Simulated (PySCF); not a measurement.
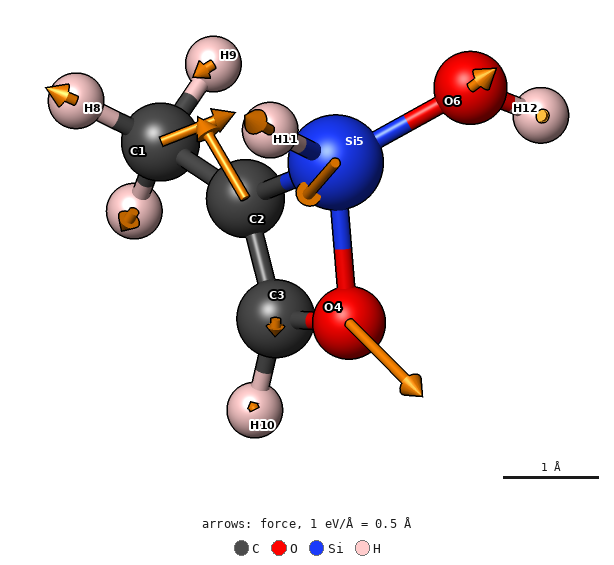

Starting geometry of C₃H₆O₂Si with the computed forces as orange arrows. A ball-and-stick model, seen from a free direction.

The start comes from GFN2-xTB. Its atoms were then displaced at random by about 0.01 Å.

Computed with PBE0-D3(BJ)/def2-SVP geometry optimisation, gas phase in PySCF. 

**Is this structure relaxed? If not, where do the atoms go?**

It isn't relaxed: the largest force vector, on an O atom, is 2.86 eV/Å. The final displacements have little in common with the starting forces (cosine between the two patterns 0.23). Over 12 geometry steps the energy falls by 5.89 kcal/mol. The atom that moves furthest after the best rigid fit is an H atom (0.34 Å). By element the largest moves are H 0.34 Å, O 0.13 Å, C 0.08 Å, Si 0.08 Å. Among the contacts that change: C–Si 1.900 → 1.849 Å, H–Si 1.429 → 1.480 Å, C–O 1.344 → 1.377 Å, O–Si 1.622 → 1.648 Å. Bond angles that change, for instance: C–O–Si 92.6° → 86.7°, C–Si–O 73.5° → 78.1°, Si–O–H 120.5° → 116.7°. Among other motions, torsion angles change about O–Si by about 25°.

The PBE0-D3(BJ)/def2-SVP geometry optimisation behind this (12 atoms in its input) took 71 s (wall time) on one thread of Arm Neoverse V1, with a peak memory of 0.51 GiB. The host was shared with other jobs, which can slow a run.
